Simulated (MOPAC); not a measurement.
Geometry relaxation, with input and output: C2H8B2 (charge +1) (part 1 of 2)

C2H8B2, charge +1, multiplicity 2, computed with PM6, unrestricted (MOPAC 23.2.5).

The geometry was optimised with PM6.

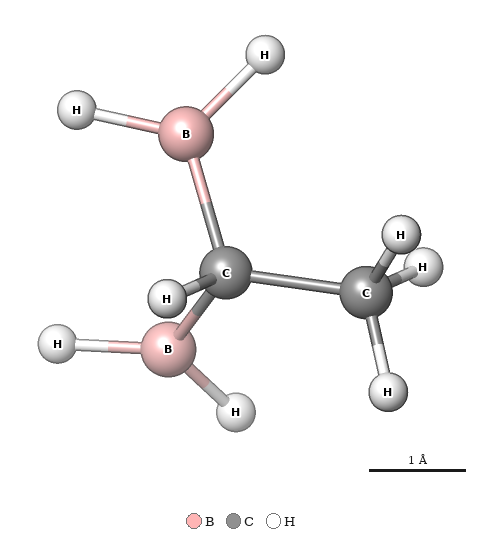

**Figure 1.** The input geometry (ball-and-stick view, seen at a tilt). Bond lengths as drawn: B–C 1.56 Å, B–H 1.18 Å, C–C 1.51 Å and C–H 1.10 to 1.12 Å.

Summary

| quantity | value |
| --- | --- |
| outcome | converged |
| total energy | −16.706741 hartree |
| dispersion energy | 0.000000 hartree |
| heat of formation | 219.16 kcal/mol |
| basis functions | 24 |
| largest force | 0.001 eV/Å |
| ⟨S²⟩ | 0.753 |
| hardware | 1 thread of Intel Xeon @ 2.90GHz (Ice Lake), 64 GiB of memory available, shared host |
| peak memory | 0.089 GiB |

MOPAC's energies along a path are heats of formation.

The input (input.mop)
```
PM6 CHARGE=1 UHF DOUBLET CYCLES=300 GNORM=0.05 DISP AUX(PRECISION=6) THREADS=1
PM6 optimise

B -1.096119 1 0.996594 1 -0.201965 1
C 0.246698 1 0.272741 1 0.115444 1
B -0.118138 1 -0.510946 1 1.411534 1
C 0.813776 1 -0.558397 1 -1.004937 1
H -1.615770 1 0.827243 1 -1.251646 1
H -1.578688 1 1.709718 1 0.611632 1
H 0.950517 1 1.081129 1 0.440588 1
H -0.505848 1 0.083642 1 2.359957 1
H -0.003289 1 -1.688635 1 1.433341 1
H 1.031953 1 0.046537 1 -1.894862 1
H 1.751071 1 -1.051688 1 -0.715703 1
H 0.122262 1 -1.350535 1 -1.320899 1
```

Run as:
```bash
mopac input.mop
```

The program's output
```
MOPAC v23.2.5
PM6 CALCULATION RESULTS

 *  PM6        - The PM6 Hamiltonian to be used
 *  DOUBLET    - SPIN STATE DEFINED AS A DOUBLET
 *  UHF        - UNRESTRICTED HARTREE-FOCK CALCULATION
 *
 *
 *
 *                 CHARGE ON SYSTEM = +1
 *
 *
 *
 *  THREADS=1  - MULTI-THREADING NOT USED
 *  CYCLES=    - DO A MAXIMUM OF 300 STEPS
 *  GNORM      - EXIT WHEN GRADIENT NORM DROPS BELOW 0.050
 *  AUX        - OUTPUT AUXILIARY INFORMATION
 *  DISP       - PRINT DISPERSION AND HYDROGEN BOND ENERGIES
PM6 CHARGE=1 UHF DOUBLET CYCLES=300 GNORM=0.05 DISP AUX(PRECISION=6) THREADS=1
 PM6 optimise

   ATOM   CHEMICAL          X               Y               Z
  NUMBER   SYMBOL      (ANGSTROMS)     (ANGSTROMS)     (ANGSTROMS)

     1       B         -1.09611900  *   0.99659400  *  -0.20196500  *
     2       C          0.24669800  *   0.27274100  *   0.11544400  *
     3       B         -0.11813800  *  -0.51094600  *   1.41153400  *
     4       C          0.81377600  *  -0.55839700  *  -1.00493700  *
     5       H         -1.61577000  *   0.82724300  *  -1.25164600  *
     6       H         -1.57868800  *   1.70971800  *   0.61163200  *
     7       H          0.95051700  *   1.08112900  *   0.44058800  *
     8       H         -0.50584800  *   0.08364200  *   2.35995700  *
     9       H         -0.00328900  *  -1.68863500  *   1.43334100  *
    10       H          1.03195300  *   0.04653700  *  -1.89486200  *
    11       H          1.75107100  *  -1.05168800  *  -0.71570300  *
    12       H          0.12226200  *  -1.35053500  *  -1.32089900  *

          CARTESIAN COORDINATES

    NO.       ATOM           X           Y           Z

     1         B         -1.0961      0.9966     -0.2020
     2         C          0.2467      0.2727      0.1154
     3         B         -0.1181     -0.5109      1.4115
     4         C          0.8138     -0.5584     -1.0049
     5         H         -1.6158      0.8272     -1.2516
     6         H         -1.5787      1.7097      0.6116
     7         H          0.9505      1.0811      0.4406
     8         H         -0.5058      0.0836      2.3600
     9         H         -0.0033     -1.6886      1.4333
    10         H          1.0320      0.0465     -1.8949
    11         H          1.7511     -1.0517     -0.7157
    12         H          0.1223     -1.3505     -1.3209

           Empirical Formula: C2 H8 B2  =    12 atoms

      MOLECULAR POINT GROUP   :   Cs

 DOUBLET STATE CALCULATION

          UHF CALCULATION, NO. OF ALPHA ELECTRONS =   11
                           NO. OF BETA  ELECTRONS =   10

          Geometry optimization using EF

          DIAGONAL MATRIX USED AS START HESSIAN
```

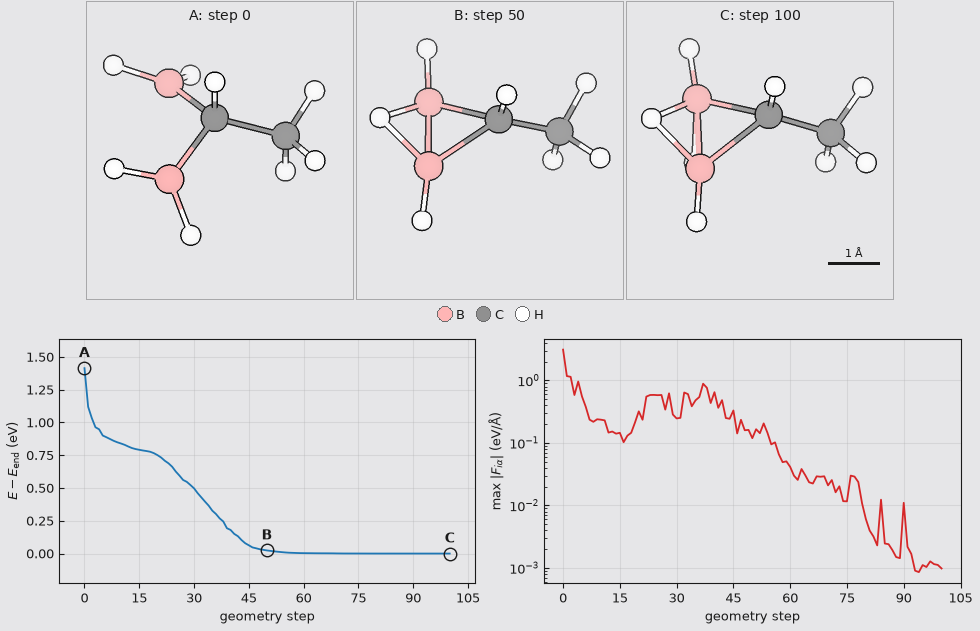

**Figure 2.** Frames of the relaxation (ball-and-stick view, seen at a tilt) above the curves, on which the letters mark them (steps are counted from 0).

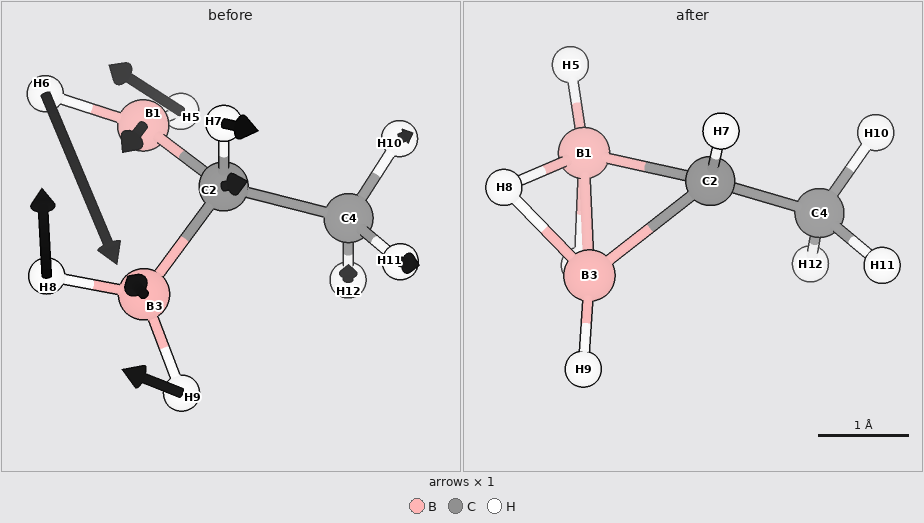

**Figure 3.** Before (left) and after (right) the relaxation, at one scale (ball-and-stick view, seen at a tilt). The black arrows give the displacements, at true length. Over 100 geometry steps the energy falls by 1.415 eV. Largest force component: 3.1 eV/Å at the start, 0.00098 eV/Å at the end. The atom that moves furthest after the best rigid fit is H6 (2.14 Å). By element the largest moves are H 2.14 Å, B 0.52 Å, C 0.34 Å. Distances before and after: B1–H8 2.783 → 1.379 Å, B1–B3 2.415 → 1.576 Å, B1–H6 1.185 → 1.383 Å, B1–C2 1.558 → 1.718 Å. New bonds form: B1–B3 (2.42 → 1.58 Å), B1–H8 (2.78 → 1.38 Å), B3–H6 (2.78 → 1.38 Å). Among the angles that change: B1–C2–B3 101.6° → 54.6°, C2–B3–H8 119.4° → 95.4°, C2–B1–H6 119.4° → 95.6°. (Atoms are counted from 1 in the order of the input.)

```
 CYCLE:     1 TIME:   0.004 TIME LEFT:  2.00D  GRAD.:   153.395 HEAT:  251.7756
 CYCLE:     2 TIME:   0.004 TIME LEFT:  2.00D  GRAD.:    68.566 HEAT:  244.9795
 CYCLE:     3 TIME:   0.004 TIME LEFT:  2.00D  GRAD.:    65.932 HEAT:  242.9975
 CYCLE:     4 TIME:   0.004 TIME LEFT:  2.00D  GRAD.:    37.060 HEAT:  241.3804
 CYCLE:     5 TIME:   0.004 TIME LEFT:  2.00D  GRAD.:    52.792 HEAT:  241.0181
 CYCLE:     6 TIME:   0.000 TIME LEFT:  2.00D  GRAD.:    27.826 HEAT:  239.9214
 CYCLE:     7 TIME:   0.004 TIME LEFT:  2.00D  GRAD.:    16.386 HEAT:  239.6248
 CYCLE:     8 TIME:   0.004 TIME LEFT:  2.00D  GRAD.:    11.590 HEAT:  239.3054
 CYCLE:     9 TIME:   0.004 TIME LEFT:  2.00D  GRAD.:    11.630 HEAT:  238.9882
 CYCLE:    10 TIME:   0.000 TIME LEFT:  2.00D  GRAD.:    14.264 HEAT:  238.7309
 CYCLE:    11 TIME:   0.004 TIME LEFT:  2.00D  GRAD.:    14.818 HEAT:  238.5186
 CYCLE:    12 TIME:   0.000 TIME LEFT:  2.00D  GRAD.:    14.783 HEAT:  238.2853
 CYCLE:    13 TIME:   0.004 TIME LEFT:  2.00D  GRAD.:     9.610 HEAT:  237.9861
 CYCLE:    14 TIME:   0.000 TIME LEFT:  2.00D  GRAD.:     8.370 HEAT:  237.7184
 CYCLE:    15 TIME:   0.004 TIME LEFT:  2.00D  GRAD.:     8.888 HEAT:  237.5400
 CYCLE:    16 TIME:   0.000 TIME LEFT:  2.00D  GRAD.:     7.547 HEAT:  237.4116
 CYCLE:    17 TIME:   0.004 TIME LEFT:  2.00D  GRAD.:     6.338 HEAT:  237.2912
 CYCLE:    18 TIME:   0.000 TIME LEFT:  2.00D  GRAD.:     7.232 HEAT:  237.1903
 CYCLE:    19 TIME:   0.004 TIME LEFT:  2.00D  GRAD.:     8.408 HEAT:  237.0649
 CYCLE:    20 TIME:   0.004 TIME LEFT:  2.00D  GRAD.:    11.766 HEAT:  236.8178
 CYCLE:    21 TIME:   0.000 TIME LEFT:  2.00D  GRAD.:    17.607 HEAT:  236.4685
 CYCLE:    22 TIME:   0.004 TIME LEFT:  2.00D  GRAD.:    14.118 HEAT:  236.0455
 CYCLE:    23 TIME:   0.000 TIME LEFT:  2.00D  GRAD.:    24.103 HEAT:  235.4795
 CYCLE:    24 TIME:   0.004 TIME LEFT:  2.00D  GRAD.:    24.890 HEAT:  235.0354
 CYCLE:    25 TIME:   0.004 TIME LEFT:  2.00D  GRAD.:    24.794 HEAT:  234.4377
 CYCLE:    26 TIME:   0.004 TIME LEFT:  2.00D  GRAD.:    26.687 HEAT:  233.5819
 CYCLE:    27 TIME:   0.000 TIME LEFT:  2.00D  GRAD.:    26.206 HEAT:  232.8754
 CYCLE:    28 TIME:   0.004 TIME LEFT:  2.00D  GRAD.:    18.946 HEAT:  232.1026
 CYCLE:    29 TIME:   0.008 TIME LEFT:  2.00D  GRAD.:    27.328 HEAT:  231.7765
 CYCLE:    30 TIME:   0.000 TIME LEFT:  2.00D  GRAD.:    15.051 HEAT:  231.2191
 CYCLE:    31 TIME:   0.004 TIME LEFT:  2.00D  GRAD.:    13.073 HEAT:  230.6293
 CYCLE:    32 TIME:   0.004 TIME LEFT:  2.00D  GRAD.:    12.924 HEAT:  229.7730
 CYCLE:    33 TIME:   0.000 TIME LEFT:  2.00D  GRAD.:    22.028 HEAT:  229.0361
 CYCLE:    34 TIME:   0.004 TIME LEFT:  2.00D  GRAD.:    26.997 HEAT:  228.2946
 CYCLE:    35 TIME:   0.004 TIME LEFT:  2.00D  GRAD.:    15.743 HEAT:  227.5875
 CYCLE:    36 TIME:   0.000 TIME LEFT:  2.00D  GRAD.:    16.862 HEAT:  226.6993
 CYCLE:    37 TIME:   0.004 TIME LEFT:  2.00D  GRAD.:    29.231 HEAT:  226.1165
 CYCLE:    38 TIME:   0.000 TIME LEFT:  2.00D  GRAD.:    40.833 HEAT:  225.3501
 CYCLE:    39 TIME:   0.004 TIME LEFT:  2.00D  GRAD.:    42.134 HEAT:  224.8015
 CYCLE:    40 TIME:   0.000 TIME LEFT:  2.00D  GRAD.:    19.909 HEAT:  223.6134
 CYCLE:    41 TIME:   0.004 TIME LEFT:  2.00D  GRAD.:    31.751 HEAT:  223.3113
 CYCLE:    42 TIME:   0.004 TIME LEFT:  2.00D  GRAD.:    18.610 HEAT:  222.6166
 CYCLE:    43 TIME:   0.000 TIME LEFT:  2.00D  GRAD.:    23.514 HEAT:  222.2124
 CYCLE:    44 TIME:   0.004 TIME LEFT:  2.00D  GRAD.:    16.685 HEAT:  221.5314
 CYCLE:    45 TIME:   0.000 TIME LEFT:  2.00D  GRAD.:    13.879 HEAT:  220.9753
 CYCLE:    46 TIME:   0.004 TIME LEFT:  2.00D  GRAD.:    13.461 HEAT:  220.6097
 CYCLE:    47 TIME:   0.000 TIME LEFT:  2.00D  GRAD.:     9.204 HEAT:  220.2357
 CYCLE:    48 TIME:   0.004 TIME LEFT:  2.00D  GRAD.:    11.408 HEAT:  220.0815
 CYCLE:    49 TIME:   0.000 TIME LEFT:  2.00D  GRAD.:     7.180 HEAT:  219.9151
 CYCLE:    50 TIME:   0.004 TIME LEFT:  2.00D  GRAD.:     7.410 HEAT:  219.8029
 CYCLE:    51 TIME:   0.000 TIME LEFT:  2.00D  GRAD.:     7.926 HEAT:  219.6993
 CYCLE:    52 TIME:   0.004 TIME LEFT:  2.00D  GRAD.:     8.735 HEAT:  219.6198
 CYCLE:    53 TIME:   0.000 TIME LEFT:  2.00D  GRAD.:     8.256 HEAT:  219.5367
 CYCLE:    54 TIME:   0.004 TIME LEFT:  2.00D  GRAD.:     9.258 HEAT:  219.4703
 CYCLE:    55 TIME:   0.000 TIME LEFT:  2.00D  GRAD.:     7.003 HEAT:  219.4060
 CYCLE:    56 TIME:   0.004 TIME LEFT:  2.00D  GRAD.:     5.353 HEAT:  219.3485
 CYCLE:    57 TIME:   0.000 TIME LEFT:  2.00D  GRAD.:     4.866 HEAT:  219.3036
 CYCLE:    58 TIME:   0.004 TIME LEFT:  2.00D  GRAD.:     4.135 HEAT:  219.2804
 CYCLE:    59 TIME:   0.000 TIME LEFT:  2.00D  GRAD.:     2.920 HEAT:  219.2572
 CYCLE:    60 TIME:   0.004 TIME LEFT:  2.00D  GRAD.:     2.318 HEAT:  219.2362
 CYCLE:    61 TIME:   0.000 TIME LEFT:  2.00D  GRAD.:     2.041 HEAT:  219.2283
 CYCLE:    62 TIME:   0.000 TIME LEFT:  2.00D  GRAD.:     1.674 HEAT:  219.2212
 CYCLE:    63 TIME:   0.004 TIME LEFT:  2.00D  GRAD.:     1.541 HEAT:  219.2163
 CYCLE:    64 TIME:   0.004 TIME LEFT:  2.00D  GRAD.:     2.074 HEAT:  219.2081
 CYCLE:    65 TIME:   0.000 TIME LEFT:  2.00D  GRAD.:     1.588 HEAT:  219.2040
 CYCLE:    66 TIME:   0.004 TIME LEFT:  2.00D  GRAD.:     1.338 HEAT:  219.2002
 CYCLE:    67 TIME:   0.000 TIME LEFT:  2.00D  GRAD.:     1.096 HEAT:  219.1985
 CYCLE:    68 TIME:   0.000 TIME LEFT:  2.00D  GRAD.:     0.998 HEAT:  219.1955
 CYCLE:    69 TIME:   0.004 TIME LEFT:  2.00D  GRAD.:     1.080 HEAT:  219.1918
 CYCLE:    70 TIME:   0.004 TIME LEFT:  2.00D  GRAD.:     1.549 HEAT:  219.1792
 CYCLE:    71 TIME:   0.000 TIME LEFT:  2.00D  GRAD.:     1.495 HEAT:  219.1735
 CYCLE:    72 TIME:   0.004 TIME LEFT:  2.00D  GRAD.:     1.136 HEAT:  219.1665
 CYCLE:    73 TIME:   0.000 TIME LEFT:  2.00D  GRAD.:     0.809 HEAT:  219.1653
 CYCLE:    74 TIME:   0.004 TIME LEFT:  2.00D  GRAD.:     1.075 HEAT:  219.1643
 CYCLE:    75 TIME:   0.000 TIME LEFT:  2.00D  GRAD.:     0.630 HEAT:  219.1637
 CYCLE:    76 TIME:   0.004 TIME LEFT:  2.00D  GRAD.:     0.574 HEAT:  219.1628
 CYCLE:    77 TIME:   0.000 TIME LEFT:  2.00D  GRAD.:     1.078 HEAT:  219.1608
 CYCLE:    78 TIME:   0.004 TIME LEFT:  2.00D  GRAD.:     1.070 HEAT:  219.1595
 CYCLE:    79 TIME:   0.004 TIME LEFT:  2.00D  GRAD.:     1.037 HEAT:  219.1570
 CYCLE:    80 TIME:   0.000 TIME LEFT:  2.00D  GRAD.:     0.509 HEAT:  219.1564
 CYCLE:    81 TIME:   0.000 TIME LEFT:  2.00D  GRAD.:     0.325 HEAT:  219.1559
 CYCLE:    82 TIME:   0.004 TIME LEFT:  2.00D  GRAD.:     0.222 HEAT:  219.1558
 CYCLE:    83 TIME:   0.004 TIME LEFT:  2.00D  GRAD.:     0.182 HEAT:  219.1557
 CYCLE:    84 TIME:   0.000 TIME LEFT:  2.00D  GRAD.:     0.135 HEAT:  219.1557
 CYCLE:    85 TIME:   0.004 TIME LEFT:  2.00D  GRAD.:     0.588 HEAT:  219.1564
 CYCLE:    86 TIME:   0.000 TIME LEFT:  2.00D  GRAD.:     0.139 HEAT:  219.1556
 CYCLE:    87 TIME:   0.004 TIME LEFT:  2.00D  GRAD.:     0.129 HEAT:  219.1556
 CYCLE:    88 TIME:   0.000 TIME LEFT:  2.00D  GRAD.:     0.111 HEAT:  219.1556
 CYCLE:    89 TIME:   0.000 TIME LEFT:  2.00D  GRAD.:     0.083 HEAT:  219.1556
 CYCLE:    90 TIME:   0.004 TIME LEFT:  2.00D  GRAD.:     0.089 HEAT:  219.1555
 CYCLE:    91 TIME:   0.000 TIME LEFT:  2.00D  GRAD.:     0.700 HEAT:  219.1561
 CYCLE:    92 TIME:   0.004 TIME LEFT:  2.00D  GRAD.:     0.142 HEAT:  219.1554
 CYCLE:    93 TIME:   0.000 TIME LEFT:  2.00D  GRAD.:     0.109 HEAT:  219.1554
 CYCLE:    94 TIME:   0.004 TIME LEFT:  2.00D  GRAD.:     0.062 HEAT:  219.1554
 CYCLE:    95 TIME:   0.000 TIME LEFT:  2.00D  GRAD.:     0.061 HEAT:  219.1553
 CYCLE:    96 TIME:   0.004 TIME LEFT:  2.00D  GRAD.:     0.051 HEAT:  219.1553
 CYCLE:    97 TIME:   0.000 TIME LEFT:  2.00D  GRAD.:     0.057 HEAT:  219.1553
 CYCLE:    98 TIME:   0.000 TIME LEFT:  2.00D  GRAD.:     0.068 HEAT:  219.1553
 CYCLE:    99 TIME:   0.004 TIME LEFT:  2.00D  GRAD.:     0.061 HEAT:  219.1553
 CYCLE:   100 TIME:   0.000 TIME LEFT:  2.00D  GRAD.:     0.074 HEAT:  219.1554
 CYCLE:   101 TIME:   0.004 TIME LEFT:  2.00D  GRAD.:     0.049 HEAT:  219.1553

     GRADIENT =  0.04948 IS LESS THAN CUTOFF =  0.05000

 -------------------------------------------------------------------------------
 PM6 CHARGE=1 UHF DOUBLET CYCLES=300 GNORM=0.05 DISP AUX(PRECISION=6) THREADS=1
 PM6 optimise

     GEOMETRY OPTIMISED USING EIGENVECTOR FOLLOWING (EF).
     SCF FIELD WAS ACHIEVED

                              PM6 CALCULATION

          FINAL HEAT OF FORMATION =        219.15532 KCAL/MOL =     916.94585 KJ/MOL

          TOTAL ENERGY            =     -10483.63802 KCAL/MOL = ELECTRONIC ENERGY + CORE-CORE REPULSION
          ENERGY OF ATOMS         =      10702.79334 KCAL/MOL
                              SUM =        219.15532 KCAL/MOL
          DISPERSION ENERGY       =          0.00000 KCAL/MOL
                              SUM =        219.15532 KCAL/MOL = FINAL HEAT OF FORMATION
```

The MOPAC run behind this (12 atoms in its input) needed 0.26 s of wall time on one thread of Intel Xeon Platinum 8375C (Ice Lake). The machine was shared with other jobs.
